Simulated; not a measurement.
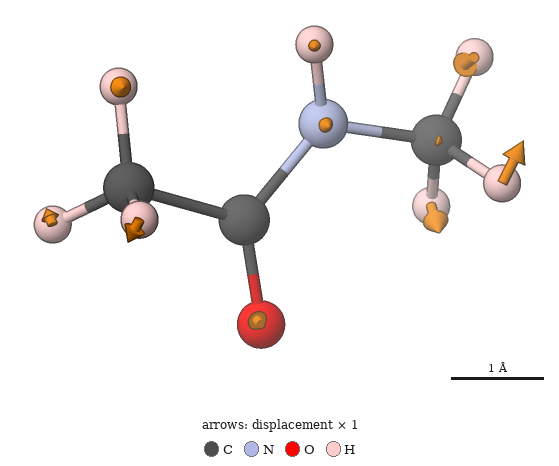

A relaxation of C3H7NO (coarse preliminary run). The starting structure is drawn; orange arrows show the displacements, at their true length. The two geometries are superimposed by the best rigid fit.

The picture is a ball-and-stick view, seen at a tilt.

The start comes from a force field.

Computed with RKS PBE-D4/def2-SVP.

The input:
```yaml
crystal:
  periodic: [false, false, false]
  atoms:
    - {symbol: C, position_ang: [-1.318400, 0.818000, 0.994000]}
    - {symbol: N, position_ang: [-0.381800, -0.088900, 0.535700]}
    - {symbol: C, position_ang: [0.236400, 0.083200, -0.680500]}
    - {symbol: C, position_ang: [1.418300, -0.926800, -0.937100]}
    - {symbol: O, position_ang: [0.018200, 0.976300, -1.476000]}
    - {symbol: H, position_ang: [-2.013000, 1.174300, 0.149700]}
    - {symbol: H, position_ang: [-0.826400, 1.746400, 1.379400]}
    - {symbol: H, position_ang: [-1.924400, 0.416200, 1.764700]}
    - {symbol: H, position_ang: [0.024900, -0.699300, 1.261800]}
    - {symbol: H, position_ang: [2.324800, -0.470700, -0.765000]}
    - {symbol: H, position_ang: [1.242700, -1.292000, -1.942700]}
    - {symbol: H, position_ang: [1.275600, -1.791800, -0.249900]}
basis:
  gaussian: {orbitals: def2-SVP}
hamiltonian: {xc: pbe, dispersion: d4}
relax: {f_tol: 0.03, max_steps: 200}
```

Command:
```bash
dft run in.yaml --threads 4 --pin off --events-out ev --progress --plain --max-ram 10444MiB
```

What happened in the run?

Answer. The energy falls by 45.2 kJ/mol in 13 accepted moves (15 points after the start). Largest force component: 4.4 eV/Å at the start, 0.029 eV/Å at the end. The line search rejected the trial steps at points 10, 12 of the run, counted from 0. The forces were under the threshold at step 11 (counted from 0), but the run went on from there. The atom that moves furthest after the best rigid fit is H7 (0.53 Å). By element the largest moves are H 0.53 Å, O 0.27 Å, N 0.15 Å, C 0.08 Å. Near-neighbour distances that change, for instance: C4–H10 1.029 → 1.109 Å, C1–N2 1.382 → 1.445 Å, C1–H8 1.060 → 1.112 Å, C3–C4 1.576 → 1.524 Å. Bond angles that change, for instance: H10–C4–H11 116.6° → 106.9°, C3–C4–H12 107.5° → 114.3°, N2–C1–H6 111.7° → 106.7°. Among other motions, groups turn about C1–N2 by about 30°.

Timing: the run behind this (12 atoms in its input) took 18 s (wall time) on 4 threads of Arm Neoverse V1. The host was shared with other jobs. The program was a development build.
